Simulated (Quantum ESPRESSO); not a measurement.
# Voltage at the next charge: 2H-TaS2, 1 layer against an electrode

Method. Quantum ESPRESSO 7.5, LDA, GBRV ultrasoft; ESM with bc3, a metal electrode 7.18 Å above the top atoms; cell area 9.666 Å²; ions fixed. V is the potential energy of an electron at the electrode over the slab's Fermi level, divided by e, so that it equals the work function at zero charge; positive charge removes electrons.

| charge (e a cell) | V (V) |
| --- | --- |
| 0 | 6.186 |
| 0.0145 | 7.876 |
| 0.029 | 9.572 |

One more run was made and is withheld. What is V at a charge of 0.058 e, and what capacitance do the rows imply?

By hand: The last two rows give dV/dq = (9.572 − 7.876)/(0.029 − 0.0145) = 117.0 V/e, so C = 1602/(9.666 × 117.0) = 1.42 µF/cm², an effective gap of 8.854/1.42 = 6.25 Å. At constant C, V = 9.572 + 117.0 × 0.029 = 12.96 V.

**The withheld run.** V = 12.980 V; the estimate misses by −0.02 V, 0.5 % of the step. Over the three intervals C goes 1.42, 1.42 and 1.41 µF/cm².

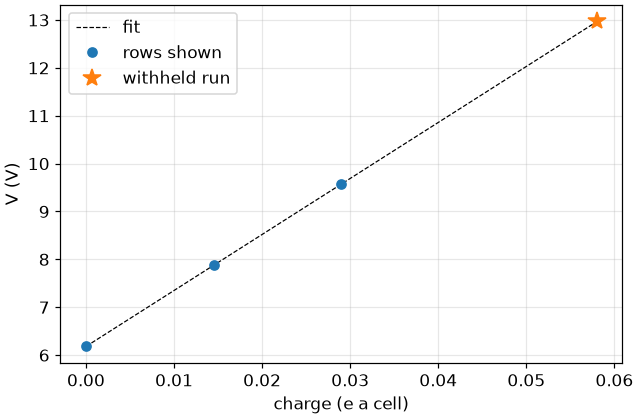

The rows shown, the fit and the withheld run.

Caveats: Vacuum fills the gap; a dielectric or electrolyte would change C. The slab is thin.

Measured cost of this study's runs, whether or not they are used above (Quantum ESPRESSO's pw.x, SCF, LDA, TaS2, 3 atoms, k-mesh 30×30×1, cutoff 40 Ry): 4 runs, 2 to 2.5 min each, on 4 MPI ranks of Arm Neoverse V2, shared host.
